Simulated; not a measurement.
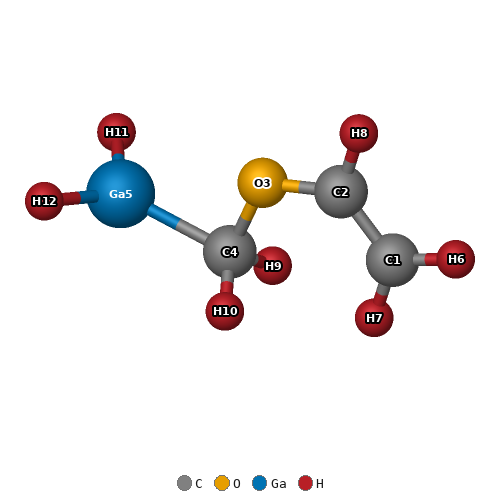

The system is C₃H₇GaO, SMILES C=CO[CH2][GaH2]; the picture shows the reference structure. The first coordinate is: angle H6–C1–C2; the second: dihedral H6–C1–C2–O3. Nothing is relaxed (all other coordinates rigid). The grid has 15 × 15 points. Energies: eV, counted from the lowest grid point. Energies and slopes of some neighbouring points disagree (a jump in structure or state, or too coarse a mesh). The dihedral twists a double bond; near 90° a spin-restricted reference is unreliable. Method: RKS SPW92 (LDA)/def2-SVP.

Its coordinates:

```xyz
12

C    -0.9314    0.8858    1.7441
C    -0.9522   -0.3132    1.1480
O    -0.2789   -0.6627    0.0390
C     0.5395    0.3143   -0.5787
Ga    1.1380   -0.8809   -2.0264
H    -1.5312    1.0444    2.6526
H    -0.3326    1.7264    1.3577
H    -1.5492   -1.1629    1.5271
H    -0.0673    1.1973   -0.8925
H     1.3322    0.6675    0.1237
H     0.2568   -1.0031   -3.3203
H     2.3763   -1.8129   -1.7744
```

Range: angle H6–C1–C2 from 74.2 to 164.2°; dihedral H6–C1–C2–O3 from −180 to 156°.

Q: What landscape does the calculation give?

A: The lowest grid point is at angle H6–C1–C2 = 119.2°, dihedral H6–C1–C2–O3 = −180°. Some other grid points that lie below all their computed neighbours, which need not make them true minima: angle H6–C1–C2 = 119.2°, dihedral H6–C1–C2–O3 = 12° (0.08 eV higher). The highest grid point, angle H6–C1–C2 = 74.2°, dihedral H6–C1–C2–O3 = −84°, lies 4.14 eV above the lowest.

| dihedral H6–C1–C2–O3 ↓, angle H6–C1–C2 → | 74.2 | 80.6 | 87.1 | 93.5 | 99.9 | 106.4 | 112.8 | 119.2 | 125.6 | 132.1 | 138.5 | 144.9 | 151.4 | 157.8 | 164.2 |
| --- | --- | --- | --- | --- | --- | --- | --- | --- | --- | --- | --- | --- | --- | --- | --- |
| 156 | 1.98 | 1.51 | 1.11 | 0.81 | 0.57 | 0.40 | 0.30 | 0.27 | 0.30 | 0.39 | 0.53 | 0.74 | 1.00 | 1.31 | 1.68 |
| 132 | 2.66 | 2.23 | 1.87 | 1.58 | 1.35 | 1.19 | 1.09 | 1.05 | 1.07 | 1.15 | 1.28 | 1.47 | 1.71 | 2.01 | 2.35 |
| 108 | 3.65 | 3.30 | 2.99 | 2.73 | 2.53 | 2.37 | 2.28 | 2.23 | 2.24 | 2.30 | 2.42 | 2.58 | 2.79 | 3.05 | 3.34 |
| 84 | 4.14 | 3.85 | 3.58 | 3.35 | 3.17 | 3.02 | 2.93 | 2.88 | 2.88 | 2.92 | 3.01 | 3.15 | 3.33 | 3.55 | 3.79 |
| 60 | 3.26 | 2.84 | 2.48 | 2.19 | 1.95 | 1.78 | 1.66 | 1.61 | 1.61 | 1.67 | 1.78 | 1.95 | 2.18 | 2.45 | 2.77 |
| 36 | 2.46 | 1.96 | 1.55 | 1.22 | 0.96 | 0.78 | 0.66 | 0.61 | 0.62 | 0.69 | 0.82 | 1.00 | 1.25 | 1.55 | 1.91 |
| 12 | 2.05 | 1.50 | 1.05 | 0.70 | 0.43 | 0.24 | 0.13 | 0.08 | 0.09 | 0.17 | 0.31 | 0.50 | 0.76 | 1.08 | 1.45 |
| −12 | 2.05 | 1.50 | 1.05 | 0.70 | 0.43 | 0.24 | 0.13 | 0.08 | 0.09 | 0.17 | 0.31 | 0.50 | 0.76 | 1.08 | 1.45 |
| −36 | 2.46 | 1.96 | 1.55 | 1.22 | 0.96 | 0.78 | 0.66 | 0.61 | 0.62 | 0.69 | 0.82 | 1.00 | 1.25 | 1.55 | 1.91 |
| −60 | 3.26 | 2.84 | 2.48 | 2.19 | 1.95 | 1.78 | 1.66 | 1.61 | 1.61 | 1.67 | 1.78 | 1.95 | 2.18 | 2.45 | 2.77 |
| −84 | 4.14 | 3.85 | 3.58 | 3.35 | 3.17 | 3.02 | 2.93 | 2.88 | 2.88 | 2.92 | 3.02 | 3.15 | 3.33 | 3.55 | 3.79 |
| −108 | 3.64 | 3.30 | 2.99 | 2.73 | 2.53 | 2.37 | 2.27 | 2.23 | 2.24 | 2.30 | 2.42 | 2.58 | 2.79 | 3.05 | 3.34 |
| −132 | 2.66 | 2.23 | 1.87 | 1.58 | 1.35 | 1.19 | 1.09 | 1.05 | 1.07 | 1.15 | 1.28 | 1.47 | 1.71 | 2.01 | 2.35 |
| −156 | 1.98 | 1.51 | 1.11 | 0.80 | 0.57 | 0.40 | 0.30 | 0.27 | 0.30 | 0.39 | 0.53 | 0.74 | 1.00 | 1.31 | 1.68 |
| −180 | 1.74 | 1.26 | 0.85 | 0.54 | 0.30 | 0.13 | 0.03 | 0.00 | 0.03 | 0.12 | 0.28 | 0.48 | 0.75 | 1.07 | 1.45 |

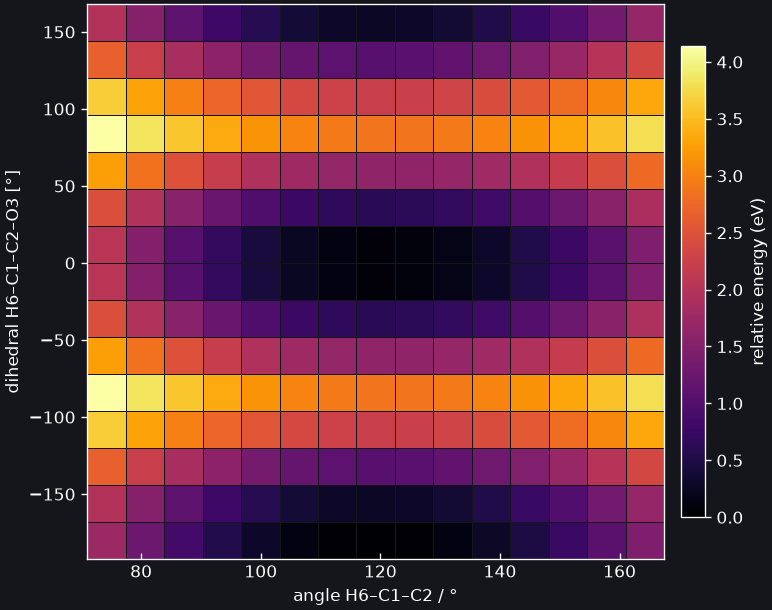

In the figure: one coloured cell a grid point.

Each point was launched as `dft run input.yaml --threads 1 --pin off --max-ram 2560MiB --backend cpu --events-out ev --progress --plain --runs-dir out`. Time for the 225 points that were run: 5 min on 1 thread of AMD EPYC 9R45 96-Core Processor (Zen 5) (shared host).
